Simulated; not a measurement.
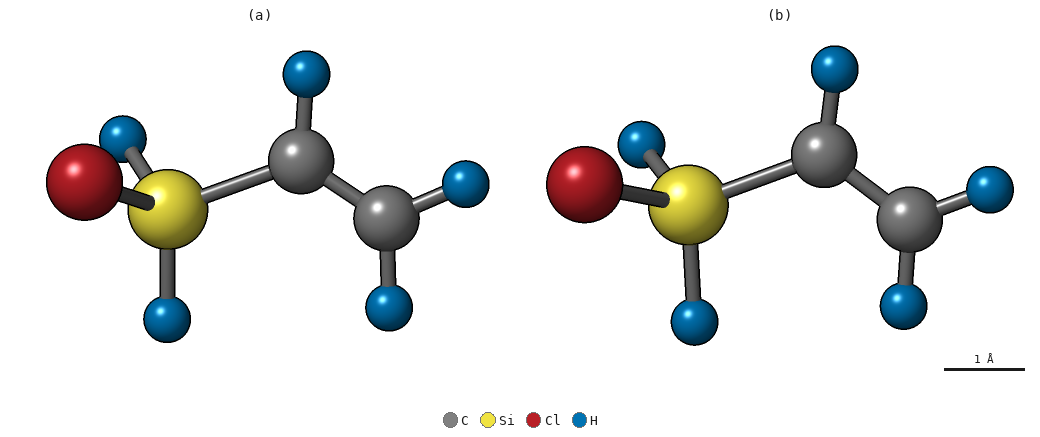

The structure of C2H5ClSi (coarse preliminary run) before (left) and after (right) a relaxation, at one scale.

A ball-and-stick model, seen at a tilt.

The start comes from a force field.

The calculation used RKS PBE-D4/def2-SVP. Set-up: force threshold 0.03 eV/Å; at most 200 steps.

### Describe what moved and what it gained.

Over 5 accepted moves (6 points after the start) the energy falls by 25.8 kJ/mol. Largest force component: 2.7 eV/Å at the start, 0.017 eV/Å at the end. The line search rejected the trial step at point 4 of the run, counted from 0. The Cl atom moves most after the best rigid fit: 0.27 Å. Largest moves by element: Cl 0.27 Å, H 0.16 Å, Si 0.11 Å, C 0.10 Å. Some distances before and after: H–Si 1.418 → 1.501 Å, C–C 1.304 → 1.349 Å, H–Si 1.459 → 1.502 Å, C–H 1.137 → 1.104 Å. Bond angles that change, for instance: C–Si–Cl 100.0° → 110.2°, C–C–Si 127.1° → 122.4°, H–Si–H 114.7° → 110.5°. The run took of the order of 17 core-seconds on a shared host.
